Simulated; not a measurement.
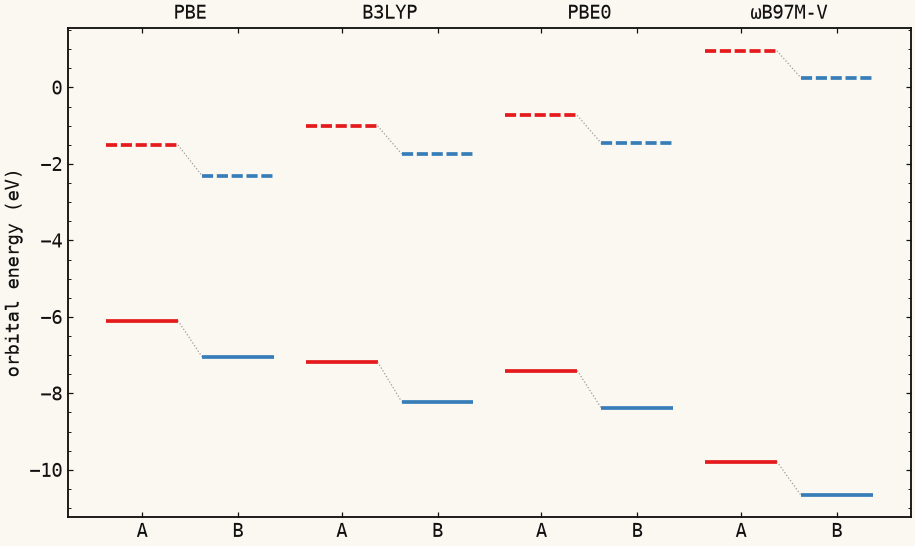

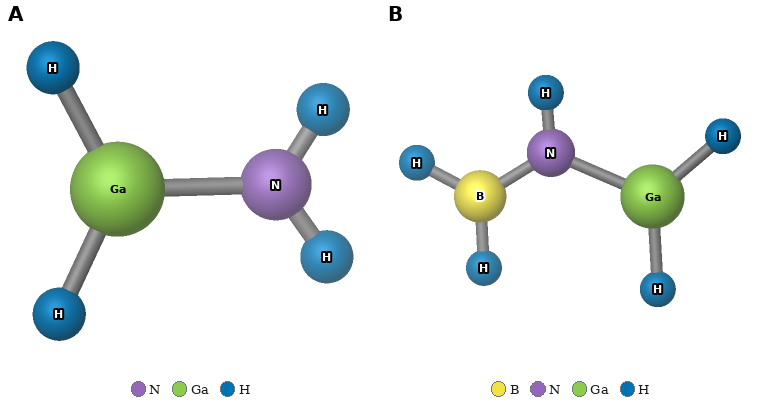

One change: A, GaNH₄ (SMILES [NH2][GaH2]), becomes B, GaBNH₅ (SMILES B[NH][GaH2]). H on N is replaced by BH₂. HOMO (solid) and LUMO (dashed) computed in def2-TZVPP at PBE0-D4/def2-TZVP geometries, both minima by their frequencies, gas phase. Empty levels above zero depend strongly on the basis.

### What does the change do to HOMO and LUMO?

PBE: the HOMO falls by 0.95 eV, the LUMO falls by 0.80 eV, and the separation goes from 4.59 to 4.74 eV. B3LYP: the HOMO falls by 1.04 eV, the LUMO falls by 0.73 eV, and the separation goes from 6.17 to 6.48 eV. PBE0: the HOMO falls by 0.98 eV, the LUMO falls by 0.73 eV, and the separation goes from 6.67 to 6.93 eV. ωB97M-V: the HOMO falls by 0.88 eV, the LUMO falls by 0.71 eV, and the separation goes from 10.74 to 10.91 eV.

### Do the functionals agree on the effect?

They agree on the direction for both levels; the HOMO shift lies between −1.04 and −0.88 eV and the LUMO shift between −0.80 and −0.71 eV, while the separations themselves differ by up to 6.2 eV between functionals.
